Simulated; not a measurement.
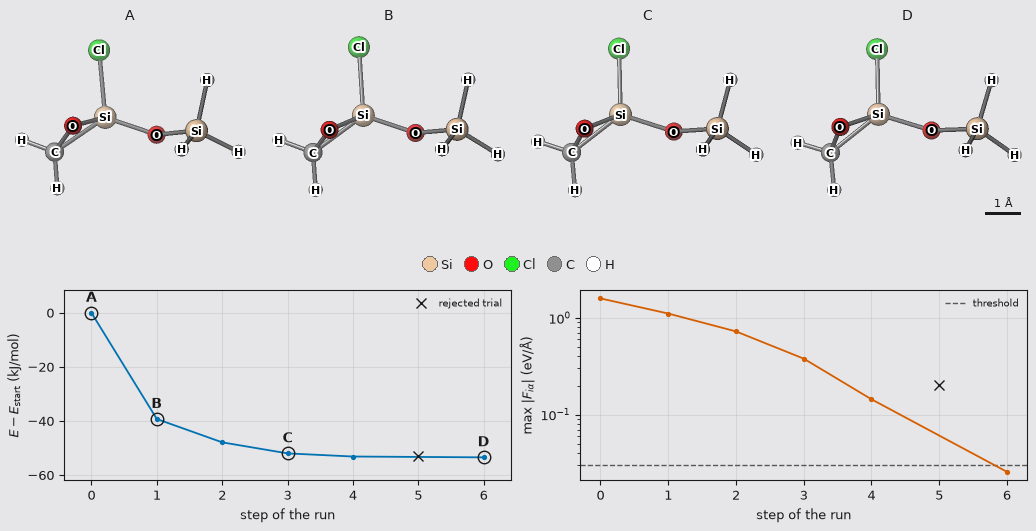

Frames of a relaxation of CH$_{5}$ClO$_{2}$Si$_{2}$ (coarse preliminary run), marked on the history of the run. A ball-and-stick model, seen at a tilt.

The start comes from a force field.

Theory: RKS PBE-D4/def2-SVP. Settings: force threshold 0.03 eV/Å; at most 200 steps.

Q: What happens along the run?

A: After 5 accepted moves (6 points after the start) the energy has fallen by 53.4 kJ/mol. The largest force component goes from 1.6 to 0.026 eV/Å. The line search rejected the trial step at point 5 of the run, counted from 0. The largest move after the best rigid fit is that of a Si atom, 0.31 Å. Largest moves by element: Si 0.31 Å, O 0.30 Å, H 0.23 Å, Cl 0.21 Å, C 0.15 Å. Some distances before and after: C–O 1.425 → 1.524 Å, H–Si 1.426 → 1.502 Å, Cl–Si 2.002 → 2.056 Å, C–H 1.069 → 1.108 Å. Among the angles between lasting bonds that change: Cl–Si–O 101.6° → 116.8°, O–Si–O 109.1° → 119.2°, O–C–H 120.6° → 112.8°. From step 0 to 1: the Cl atom moves most (0.19 Å), energy −39.2 kJ/mol. From step 1 to 3: Si and O atoms move most (0.13 Å), energy −12.7 kJ/mol. From step 3 to 6: an O atom moves most (0.12 Å), energy −1.47 kJ/mol.

Cost: the run behind this (11 atoms in its input) took 11 s on 4 threads of Arm Neoverse V2. Command: `dft run in.yaml --threads 4 --pin off --events-out ev --progress --plain --max-ram 10444MiB`. The host was shared, and the program was a development build.
